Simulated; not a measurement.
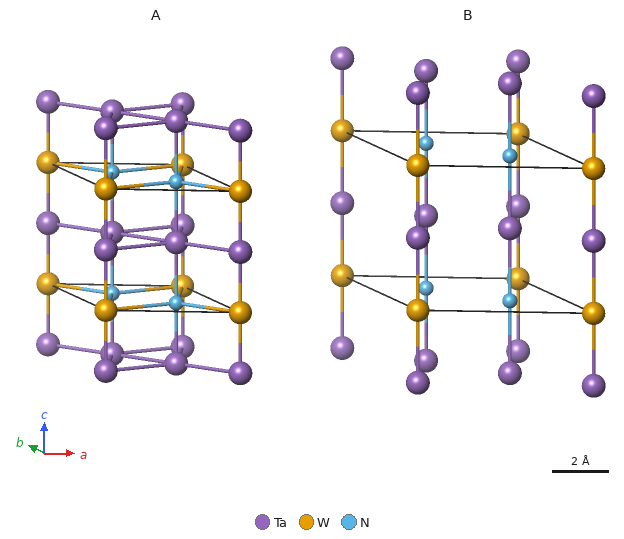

Two geometries of a crystal of Ta3WN2 (a generated structure, set up in P6/mmm) (coarse preliminary run), drawn at one scale. One is the start of a relaxation, the other its converged end. The picture is a ball-and-stick view of the cell of the calculation, seen from a free direction.

These are results of an electronic-structure code, DFT PBE, scalar-relativistic, plane waves, PAW, not measurements. Settings: plane-wave cutoff 420 eV; k-point mesh 3 × 3 × 4; occupations gaussian; smearing width 0.1 eV; no spin polarisation; cell and atoms relaxed; force threshold 0.04 eV/Å; at most 70 steps.

**Which geometry has the lower energy?**

Structure A is the relaxed one. No atom moves by more than 0.005 Å relative to the cell. The volume changes by −51.0 %, with a = b 6.382 → 4.882 Å (−23.5 %), c 5.370 → 4.497 Å (−16.3 %). Near-neighbour distances that change, for instance: N–W 3.685 → 2.819 Å, Ta–Ta 3.685 → 2.819 Å, N–Ta 2.685 → 2.249 Å, Ta–W 2.685 → 2.249 Å. New near contacts form, among them: N–W (3.68 → 2.82 Å). The space group stays P6/mmm (No. 191). The energy falls by 2414 meV per atom in 8 accepted moves (9 points after the start). All forces vanish by symmetry, so only the cell relaxes. The pressure goes from −26.78 to −0.12 GPa. The SCF was repeated once at an unchanged geometry on a basis and grid sized afresh for the cell, which shifted the energy by 2.2 meV per atom at most.

Run time: the PBE cell relaxation behind this (6 atoms in its input) needed 85 s of wall time on one thread of Intel Xeon at 2.5 GHz (Skylake/Cascade Lake), with a peak memory of 0.48 GiB. Command: `dft run input.yaml --threads 1 --pin off --max-ram 2560MiB --backend cpu --events-out ev --progress --plain --runs-dir out`. The host was shared, so the time is rough. The program was a development build.
